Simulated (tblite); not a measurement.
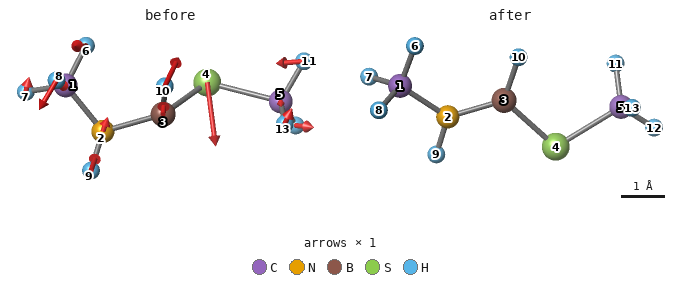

The structure of C2H8BNS before (left) and after (right) a relaxation, at one scale. The red arrows give the displacements, at their true length.

The picture is a ball-and-stick view, seen at a tilt.

Computed with GFN2-xTB geometry optimisation, gas phase (tblite). 

What changed between the two?

After 112 geometry steps the energy has fallen by 195.2 kJ/mol. S4 moves most after the best rigid fit: 1.54 Å. Largest moves by element: S 1.54 Å, H 1.22 Å, B 0.53 Å, N 0.36 Å, C 0.32 Å. Near-neighbour distances that change, for instance: N2–B3 1.541 → 1.382 Å, B3–S4 1.900 → 1.805 Å, B3–H10 1.198 → 1.170 Å, C1–H6 1.115 → 1.088 Å. Bond angles that change, for instance: C1–N2–B3 108.0° → 127.6°, B3–N2–H9 112.3° → 119.9°, S4–B3–H10 112.4° → 119.8°. Among other motions, groups turn about S4–C5 by about 70°. The run took 0.91 s on 1 thread of Arm Neoverse N1, on a shared host.
